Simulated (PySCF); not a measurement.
```tsv
atom	x (Å)	y (Å)	z (Å)
N	-3.0908	2.9734	0.2048
C	-2.0660	2.6361	-0.1790
C	-0.7966	2.1632	-0.6175
Si	-0.2915	0.6572	0.4545
N	-1.5816	-0.4776	0.4381
Si	-1.5537	-2.2249	0.5088
C	1.2232	-0.1430	-0.3448
F	1.0348	-0.4245	-1.6869
C	2.6296	0.2145	0.0265
C	2.0783	-1.1308	0.3849
H	-0.0659	2.9671	-0.5337
H	-0.8700	1.8736	-1.6669
H	0.0973	1.1026	1.8019
H	-2.4998	-0.0640	0.4846
H	-0.8634	-2.7354	-0.6727
H	-0.8394	-2.6303	1.7237
H	-2.9598	-2.6218	0.5446
H	3.3589	0.2632	-0.7680
H	2.7751	0.9441	0.8080
H	1.8363	-1.3419	1.4144
H	2.4360	-1.9839	-0.1710
```

Geometry: GFN2-xTB.

Level of theory: PBE0/pcSseg-1, SCF density, gas phase, non-relativistic (PySCF 2.14.0).

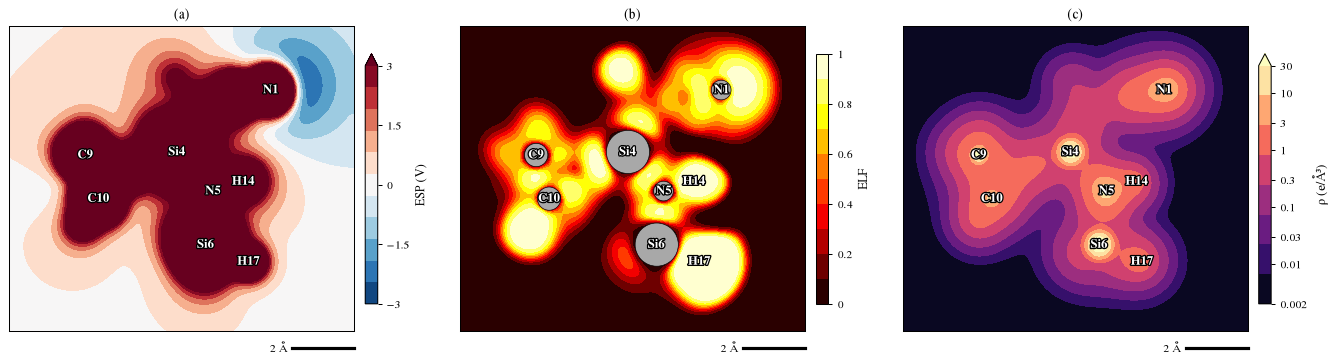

C5H11FN2Si2. (a) molecular electrostatic potential; (b) ELF; (c) total electron density on the plane of atoms Si6, N5 and H14. Grey discs cover the atomic cores in the ELF map.

**What do the fields say about this system?**

- The plane passes through N, Si, C and H nuclei.
- Si–N (1.72 Å): ρ is about 1.1 e/Å³ halfway; the ELF peaks at about 0.90 between the atoms (a polar covalent bond).
- N–H (1.01 Å): ρ is about 2.8 e/Å³ halfway; the ELF climbs to about 1 towards the hydrogen, as it does in any bond to H; a covalent bond by its length.
- C–C (1.50 Å): ρ is about 1.6 e/Å³ halfway; the ELF peaks at about 0.90 between the atoms; a shared electron pair.
- The ELF also peaks beside N1, away from the bonds: lone-pair regions.
- Outside the dense part of the molecule the potential is most negative (−2.3 V) near N1.

Time and hardware: the PBE0/pcSseg-1 NMR shielding run behind this (21 atoms in its input) needed 2 min (wall time) on one thread of Arm Neoverse N1, with a peak memory of 1.1 GiB. The host was shared with other jobs, which can slow a run.
